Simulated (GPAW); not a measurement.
# C2H3OSi (SMILES [C]#C[SiH2]O), run twice

Wanted: the charge distribution of C2H3OSi, URPBE/plane waves (scalar-relativistic datasets, plane-wave cutoff 450 eV).

The calculation is run with GPAW 26.7.0.

1 further run of the same task is left out (it didn't finish).

## 1. The system as given

C2H3OSi has 7 atoms, charge 0, and is taken as a doublet. As SMILES, `[C]#C[SiH2]O`. The coordinates come from a PBE0-D4/def2-TZVP relaxation. This is one conformer, not always the lowest.

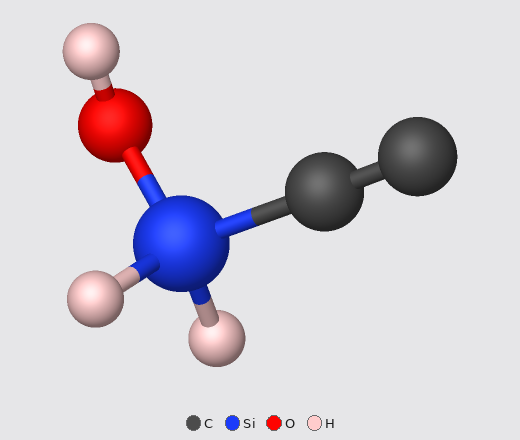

Viewed from a chosen angle; carbon dark grey, silicon blue, oxygen red, hydrogen pink.

## 2. Try one

File molecule.xyz:

```xyz
7

C      0.791900    -2.383800     0.809900
C      0.496100    -1.231800     0.570300
Si     0.076200     0.507700     0.171200
O     -1.162800     0.586900    -0.897700
H      1.315200     1.128900    -0.358000
H     -0.387900     1.188500     1.396200
H     -1.067400     0.135800    -1.737700
```

File run.py:

```python
import numpy as np
from ase.io import read
from ase.units import Debye
from gpaw import GPAW, PW

# Set up the molecule
molecule = read("molecule.xyz")
molecule.center(vacuum=4.5)
molecule.set_initial_magnetic_moments([0.5, 0.5, 0.5, 0.5, 0.0, 0.0, 0.0])

# Ground state
dft = GPAW(mode=PW(450),
           xc="RPBE",
           occupations={"name": "fermi-dirac", "width": 0.02, "fixmagmom": True},
           maxiter=91,
           symmetry="off",
           txt="-")
molecule.calc = dft

energy = molecule.get_potential_energy()
print(f"Energy                  {energy:.5f} eV")
forces = molecule.get_forces()
print("Forces (eV/Ang)")
for symbol, f in zip(molecule.symbols, forces):
    print(f'{symbol:2} {f[0]:9.4f} {f[1]:9.4f} {f[2]:9.4f}')
dipole = molecule.get_dipole_moment() / Debye
print(f"Dipole: {np.linalg.norm(dipole):.3f} D")
```

Launch:

```
$ python3 run.py
```

Output:

```text
[...]
  mode=PW(ecut=450.00000000000006),
[...]
Number of symmetries: 1
[...]
  Number of IBZ points: 1
[...]
Cutoff: 450.00000000000006 eV
Spin-components: 2 (collinear spins)
Bands:           18
[...]
  Valence electrons: 21.0
[...]
  Grid points: [60 63 60]
  Charge: 0.0  # |e|
[...]
    cutoffs:
[...]
occupation numbers:
  Fixed magnetic moment: 2.000
[...]
xc functional:
  name: RPBE with 2 nearest neighbor stencil
[...]
|iter     |     time |      energy | eigst |  dens |  magmom |
[...]
|iter:   1| 00:00:02 |  -34.692220 | +0.41 |       |  +1.9923|
[...]
|iter:  17| 00:00:34 |  -31.800897c| -7.65c| -4.21c|  +2.0000|
Converged in 17 steps
[...]
Energy contributions relative to reference atoms: (reference = -12029.427349)
Energy contributions:
  Kinetic:          39.137774
  Coulomb:         -36.660855
  Zero:             -0.045412
  External:          0.000000
  Xc:              -34.218540
  Entropy:          -0.027726
  Spinorbit:         0.000000
  ----------------------------
  Free energy:     -31.814760
  Extrapolated:    -31.800897
dipole moment: (0.098444, -0.077548, -0.142867)  # |e|*Ang
Total magnetic moment: (0.000000, 0.000000, 2.000000)
Local magnetic moments
|        x |        y |        z |
|----------|----------|----------|
| 0.000000 | 0.000000 | 0.495477 |  # C    0
| 0.000000 | 0.000000 | 0.119034 |  # C    1
| 0.000000 | 0.000000 | 0.050537 |  # Si   2
| 0.000000 | 0.000000 | 0.040991 |  # O    3
| 0.000000 | 0.000000 | 0.009692 |  # H    4
| 0.000000 | 0.000000 | 0.012745 |  # H    5
| 0.000000 | 0.000000 | 0.000549 |  # H    6
Fermi levels: -2.000, -6.881
Eigenvalues  # (at kpt = [0.000, 0.000, 0.000])
| band index |      eig [eV] | occ [0-1] |      eig [eV] | occ [0-1] |
|------------|---------------|-----------|---------------|-----------|
|          0 |       -25.459 |     1.000 |       -25.358 |     1.000 |
|        ... |               |           |               |           |
|          3 |       -12.588 |     1.000 |       -12.265 |     1.000 |
|          4 |       -10.409 |     1.000 |        -9.858 |     1.000 |
|          5 |        -9.501 |     1.000 |        -9.299 |     1.000 |
|          6 |        -9.380 |     1.000 |        -8.437 |     1.000 |
|          7 |        -8.496 |     1.000 |        -7.599 |     1.000 |
|          8 |        -8.245 |     1.000 |        -7.188 |     1.000 |
|          9 |        -7.742 |     1.000 |        -6.881 |     0.500 |
|         10 |        -7.477 |     1.000 |        -5.884 |     0.000 |
|         11 |        -2.000 |     0.500 |        -1.103 |     0.000 |
|         12 |        -1.350 |     0.000 |        -0.519 |     0.000 |
[...]
Gap: 3.885 eV
Transition (v -> c):
[...]
Forces (eV/Ang)
C     1.3102   -5.1602    1.1244
C    -1.1743    5.0764   -1.0498
Si    0.9366   -0.4872    0.5034
O    -1.2764    0.6213    0.0575
H     0.2793    0.1193   -0.0694
H    -0.2213    0.1863    0.2637
H     0.1533   -0.5100   -0.8544
Dipole: 0.913 D
```

Run time: 35 s. Hardware: 1 thread of Arm Neoverse V2, shared host; peak memory 0.76 GiB.

## 3. What went wrong

It ran to the end. The result can't be trusted all the same.

Cause: the spin state typed doesn't suit the molecule. Among its listed settings the sound run differs in this, and the input shows the rest: multiplicity 2 in place of 3.

## 4. Try two

File C2H3OSi.xyz:

```xyz
7

C      0.791900    -2.383800     0.809900
C      0.496100    -1.231800     0.570300
Si     0.076200     0.507700     0.171200
O     -1.162800     0.586900    -0.897700
H      1.315200     1.128900    -0.358000
H     -0.387900     1.188500     1.396200
H     -1.067400     0.135800    -1.737700
```

File C2H3OSi.py:

```python
import numpy as np
from ase.io import read
from ase.units import Debye
from gpaw import GPAW, PW

# Set up the molecule
molecule = read('C2H3OSi.xyz')
molecule.center(vacuum=4.5)
molecule.set_initial_magnetic_moments([0.25, 0.25, 0.25, 0.25, 0.0, 0.0, 0.0])

# DFT calculator
calculator = GPAW(mode=PW(450),
                  xc='RPBE',
                  occupations={'name': 'fermi-dirac', 'width': 0.02, 'fixmagmom': True},
                  maxiter=100,
                  symmetry='off',
                  txt='-')
molecule.calc = calculator

energy = molecule.get_potential_energy()
print(f'Energy: {energy:.5f} eV')
forces = molecule.get_forces()
print('Forces (eV/Ang)')
for symbol, f in zip(molecule.symbols, forces):
    print(f'{symbol:2} {f[0]:9.4f} {f[1]:9.4f} {f[2]:9.4f}')
dipole = molecule.get_dipole_moment() / Debye
print(f'Dipole                  {np.linalg.norm(dipole):.3f} D')
```

Launch:

```
$ python3 C2H3OSi.py
```

Output, shortened:

```text
[...]
  mode=PW(ecut=450.00000000000006),
[...]
Number of symmetries: 1
[...]
  Number of IBZ points: 1
[...]
Cutoff: 450.00000000000006 eV
Spin-components: 2 (collinear spins)
Bands:           18
[...]
  Valence electrons: 21.0
[...]
  Grid points: [60 63 60]
  Charge: 0.0  # |e|
[...]
    cutoffs:
[...]
occupation numbers:
  Fixed magnetic moment: 1.000
[...]
xc functional:
  name: RPBE with 2 nearest neighbor stencil
[...]
|iter     |     time |      energy | eigst |  dens |  magmom |
[...]
|iter:   1| 00:00:03 |  -37.839295 | +0.40 |       |  +0.9962|
[...]
|iter:  16| 00:00:32 |  -34.369217c| -7.68c| -4.75c|  +1.0000|
Converged in 16 steps
[...]
Energy contributions relative to reference atoms: (reference = -12029.427349)
Energy contributions:
  Kinetic:          36.753934
  Coulomb:         -36.488577
  Zero:             -0.043600
  External:          0.000000
  Xc:              -34.590974
  Entropy:          -0.000000
  Spinorbit:         0.000000
  ----------------------------
  Free energy:     -34.369217
  Extrapolated:    -34.369217
dipole moment: (0.049622, 0.033463, -0.237925)  # |e|*Ang
Total magnetic moment: (0.000000, 0.000000, 1.000000)
Local magnetic moments
|        x |        y |        z |
|----------|----------|----------|
| 0.000000 | 0.000000 | 0.370204 |  # C    0
| 0.000000 | 0.000000 | 0.023800 |  # C    1
| 0.000000 | 0.000000 | 0.015415 |  # Si   2
| 0.000000 | 0.000000 | 0.007634 |  # O    3
| 0.000000 | 0.000000 | 0.001112 |  # H    4
| 0.000000 | 0.000000 | 0.000312 |  # H    5
| 0.000000 | 0.000000 | 0.000016 |  # H    6
Fermi levels: -6.038, -6.357
[...]
Gap: 1.045 eV
Transition (v -> c):
[...]
Forces (eV/Ang)
C     0.4099   -1.5639    0.3381
C    -0.3108    1.1704   -0.2308
Si    0.6682    0.0562    0.4951
O    -0.9676    0.3329    0.0090
H     0.2126    0.1185   -0.0812
H    -0.0983    0.1298    0.1987
H     0.0946   -0.3939   -0.7516
Dipole                  1.178 D
```

It took 33 s on 1 thread of Arm Neoverse V2, shared host; peak memory 0.76 GiB.

## 5. Outcome

At URPBE/plane waves (scalar-relativistic datasets, plane-wave cutoff 450 eV):

| quantity | value |
| --- | --- |
| energy as printed (from the program's reference atoms) | -34.3692 eV |
| dipole moment | 1.18 D |
| HOMO energy (from the vacuum level) | -7.12 eV |
| LUMO energy (from the vacuum level) | -6.07 eV |
| largest force on an atom | 1.652 eV/Å |

**Reading.** The largest force is 1.65 eV/Å: the shape isn't a stationary point for this species at this level.
